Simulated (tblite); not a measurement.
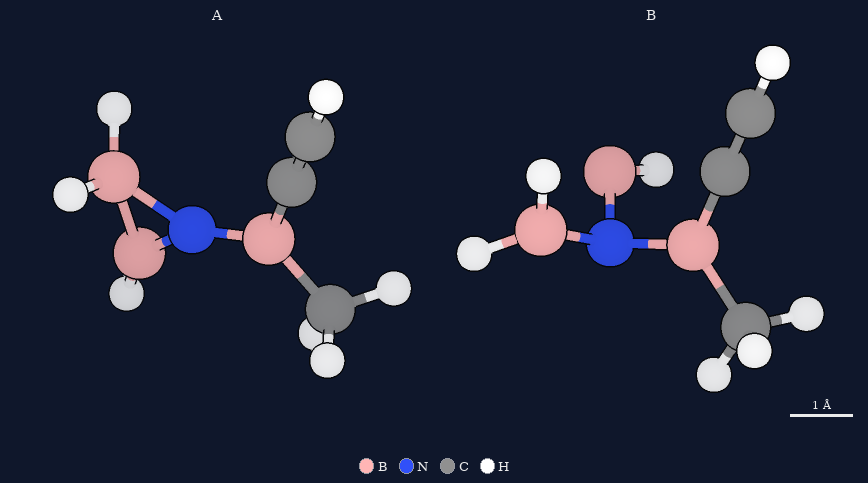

Two geometries of C₃H₇B₃N (multiplicity 2), drawn at one scale. One is the start of a relaxation, the other its converged end. The picture is a ball-and-stick view, seen from a free direction.

These are results of GFN2-xTB geometry optimisation, gas phase (tblite), not measurements. 

> Which of the two is the end point?

Structure A is the relaxed one. The energy falls by 47.2 kcal/mol in 174 geometry steps. The largest move after the best rigid fit is that of an H atom, 2.56 Å. By element the largest moves are H 2.56 Å, B 1.48 Å, C 0.84 Å, N 0.42 Å. Some distances before and after: B–B 2.479 → 1.746 Å, B–N 1.513 → 1.340 Å, B–N 1.538 → 1.408 Å, C–H 1.115 → 1.087 Å. Bond angles that change, for instance: B–N–B 109.4° → 149.1°, B–N–B 108.8° → 74.0°, B–N–B 109.3° → 136.9°.

The GFN2-xTB geometry optimisation behind this (14 atoms in its input) took 0.91 s of wall time on one thread of Arm Neoverse V1, with a peak memory of 0.18 GiB. The host was shared, so the time is rough.
